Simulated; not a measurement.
Run report: AlGa₂P₃, phonon calculation

AlGa₂P₃ (I-4m2, 6 atoms in the cell), set up with DFT PBE, scalar-relativistic, plane waves, PAW.

The structure was made by a generator, so it may or may not be a known phase.

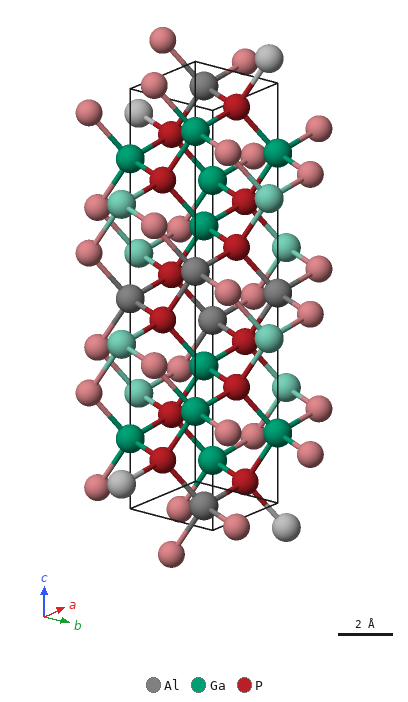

The structure as given in the input (ball-and-stick view of the cell 2 times as large as that of the calculation, set on its symmetry axes, seen at an oblique angle; neighbours outside the cell are drawn fainter). Near neighbours in the crystal (not all of them lie inside the picture): Al has 4 P at 2.38 Å; Ga has 4 P at 2.38 to 2.39 Å; P has 2 Al at 2.38 Å and 2 Ga at 2.39 Å; P has 4 Ga at 2.38 Å.

The input
```yaml
crystal:
  lattice:
    - [-1.9476869232, 1.9476869232, 8.2557159777]
    - [1.9476869232, -1.9476869232, 8.2557159777]
    - [1.9476869232, 1.9476869232, -8.2557159777]
  atoms:
    - { symbol: Al, position: [0.5, 0.5, 0.0] }
    - { symbol: Ga, position: [0.8333210102, 0.8333210102, 0.0] }
    - { symbol: Ga, position: [0.1666789898, 0.1666789898, 0.0] }
    - { symbol: P, position: [0.4170281794, 0.9170281794, 0.5] }
    - { symbol: P, position: [0.0829718206, 0.5829718206, 0.5] }
    - { symbol: P, position: [0.75, 0.25, 0.5] }
basis:
  ecutwfc: 420
kpoints:
  mp_grid: { grid: [10, 10, 10] }
hamiltonian:
  xc: pbe
scf:
  occupations: { method: fixed }
output:
  eigenvalues: true
phonons:
  method: dfpt
  dielectric: true
  rigid_motions: translations
  eigenvectors: true
```

Command:
```bash
dft run input.yaml --threads 1 --pin off --max-ram 2560MiB --backend cpu --events-out ev --progress --plain --runs-dir out
```

Log
```
Engine: dft, x86_64-unknown-linux-gnu
Pseudopotentials: kind: paw
Pseudopotential: Al, paw, valence charge 3, recommended cutoff 420 eV (normal), Al.paw
Pseudopotential: Ga, paw, valence charge 13, recommended cutoff 420 eV (normal), Ga.paw
Pseudopotential: P, paw, valence charge 5, recommended cutoff 420 eV (normal), P.paw
Functional definition: PBE
  parameter kappa = 0.804
  parameter beta = 0.06672455060314922
  exchange = pbe_x(kappa = kappa, mu = beta*pi^2/3)
  correlation = pbe_c(beta = beta)
Error: memory limit exceeded: the `dfpt response` phase of `zone-centre response` needs 3.32 GiB against the run's memory maximum of 2.50 GiB; largest carriers: field vectors 1.21 GiB, scf state 0.52 GiB, retained responses 0.41 GiB, fixed right-hand sides 0.40 GiB, unmodelled-tail allowance 0.28 GiB; wavefunction blocks cannot be spilled: a `phonons` calculation is not among those that spill (`scf`, `evaluate`, and `md` and `relax` at a fixed cell)
with nothing else changed it takes a maximum of at least 3.32 GiB, with nothing to spare, and 3.66 GiB leaves up to a tenth: --max-ram 3.66GiB where that set the maximum, else more of the term that did, and with no share typed, where 3.66 GiB is over 0.88 of the host's memory or its container's limit, a share of 0.88 or more that holds the maximum too (--max-ram-frac F), where one does; The budget is ten elevenths of this run's memory maximum, which was set by `override`, `--max-ram`. Only more of that lifts it, as far as the next of its terms, where there is one: `probe`, the memory found free on the host or within its container's limit (plus what this process already holds); `hard-limit-fraction`, `--max-ram-frac`'s share of the host's memory or its container's limit, at most the whole. Or run on fewer --threads (every phase holds memory for each worker), or reduce the deck (k-points, bands, cutoff, basis.xc_grid; a resume cannot: its deck is fixed); --dry-run prints the memory plan (there is none under scf.eigensolver.kind: dense, nor of a phonons: deck that is refused for the q-mesh of its integrals; under relax.cell it leaves out what runs after the relaxation; the manual's page Python interface lists what else it leaves out, under The engine at run.memory_plan())
```

Outcome

- outcome: refused by the program
- space group (tolerance 0.01 Å): I-4m2 (119)
- hardware: 1 thread of AMD EPYC (Zen 5), 192 GiB of memory available, shared host

The program refused the input: “memory limit exceeded: the `dfpt response` phase of `zone-centre response` needs 3.32 GiB against the run's memory maximum of 2.50 GiB; largest carriers: field vectors 1.21 GiB, scf state 0.52 GiB, retained responses 0.41 GiB, fixed right-hand sides 0.40 GiB, unmodelled-tail allowance 0.28 GiB …”

The PBE phonon run behind this lasted 2.3 s of wall time on one thread of AMD EPYC 9R45 (Zen 5). The machine was shared, and the program was a development build.
